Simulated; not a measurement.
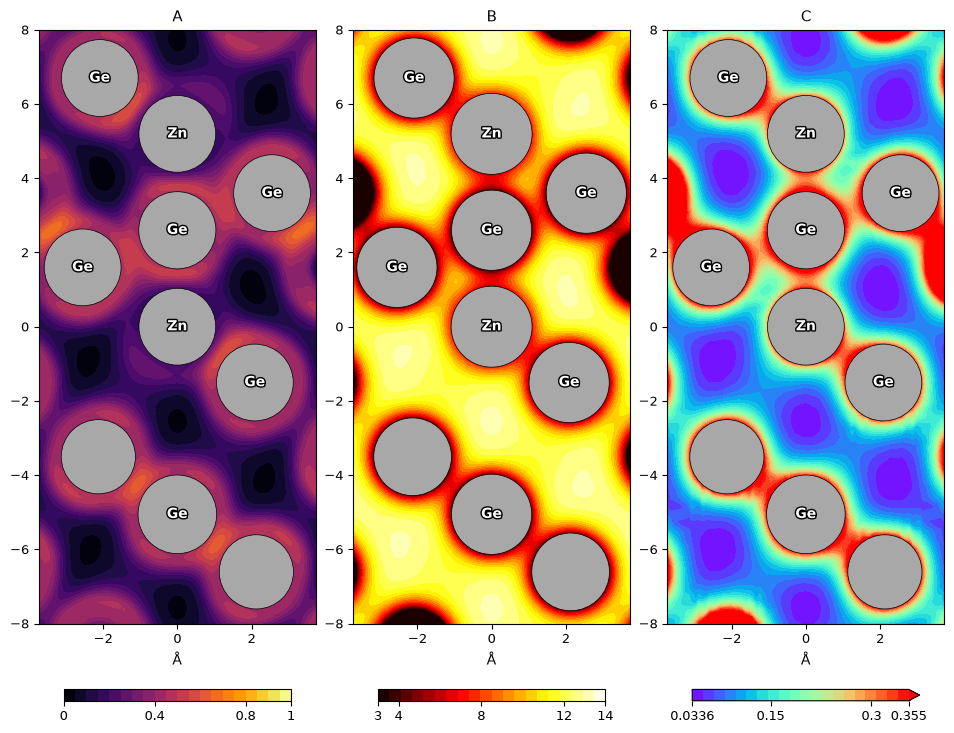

ZnGe4: 3 fields on the (010) plane of the conventional cell, with unlabelled colour scales. Grey discs cover the atomic cores.

Space group R-3; a generated structure, not necessarily the stable one.

All numbers below come from an electronic-structure code, DFT PBE, scalar-relativistic, plane waves, PAW.

Input file:

```
crystal:
  lattice:
    - [3.3847937146, 1.9542115623, 5.1022679233]
    - [-3.3847937146, 1.9542115623, 5.1022679233]
    - [0.0, -3.9084231245, 5.1022679233]
  atoms:
    - { symbol: Zn, position: [0.8302816362, 0.8302816362, 0.8302816362] }
    - { symbol: Zn, position: [0.1697183638, 0.1697183638, 0.1697183638] }
    - { symbol: Ge, position: [0.0614262681, 0.4442033322, 0.6903756062] }
    - { symbol: Ge, position: [0.6903756062, 0.0614262681, 0.4442033322] }
    - { symbol: Ge, position: [0.4442033322, 0.6903756062, 0.0614262681] }
    - { symbol: Ge, position: [0.9385737319, 0.5557966678, 0.3096243938] }
    - { symbol: Ge, position: [0.3096243938, 0.9385737319, 0.5557966678] }
    - { symbol: Ge, position: [0.5557966678, 0.3096243938, 0.9385737319] }
    - { symbol: Ge, position: [0.0, 0.0, 0.0] }
    - { symbol: Ge, position: [0.5, 0.5, 0.5] }
basis:
  ecutwfc: 420
kpoints:
  mp_grid: { grid: [6, 6, 6] }
  band_path:
    path:
      - [[0.0, 0.0, 0.0], [0.5, 0.5, 0.5], [0.73553637, 0.26446363, 0.5]]
      - [[0.5, -0.26446363, 0.26446363], [0.5, 0.0, 0.0], [0.0, 0.0, 0.0], [0.38223182, -0.38223182, 0.0]]
      - [[0.61776818, 0.0, 0.38223182], [0.5, 0.0, 0.5], [0.0, 0.0, 0.0]]
    npoints: 14
hamiltonian:
  xc: pbe
scf:
  occupations: { method: gaussian, width: 0.1 }
  n_extra_bands: 25
output:
  forces: true
  stress: true
  eigenvalues: true
  populations: true
  dos: { projected: true, de: 0.02, nscf_kmesh: { grid: [8, 8, 8] } }
  bader: true
  write_density: true
  write_potential: true
  elf: true
  volumetric_format: npy
```

Run with:

```sh
dft run input.yaml --threads 1 --pin off --max-ram 2560MiB --backend cpu --events-out ev --progress --plain --runs-dir out
```

Below, planes, directions and counts refer to the conventional cell (a = 6.77 Å, b = 6.77 Å, c = 15.31 Å, α = 90.00°, β = 90.00°, γ = 120.00°).

### Match the panels to the quantities (electron localisation function, electrostatic potential energy of an electron and valence pseudo-density).

Panel A: electron localisation function. Panel B: electrostatic potential energy of an electron (low next to the atoms, rising into the space between them). Panel C: valence pseudo-density. From the grid: Zn–Ge (2.59 Å): ρ at the midpoint is about 0.32 e/Å³; the ELF is about 0.50 at the midpoint. Ge–Ge (2.74 Å): ρ at the midpoint is about 0.29 e/Å³; the ELF reaches about 0.55 near the midpoint.

Time and hardware: the PBE single point behind this (10 atoms in its input) took 9.8 min of wall time on one thread of Intel Xeon at 2.5 GHz (Skylake/Cascade Lake), with a peak memory of 1.3 GiB. The host was shared, and the program was a development build.
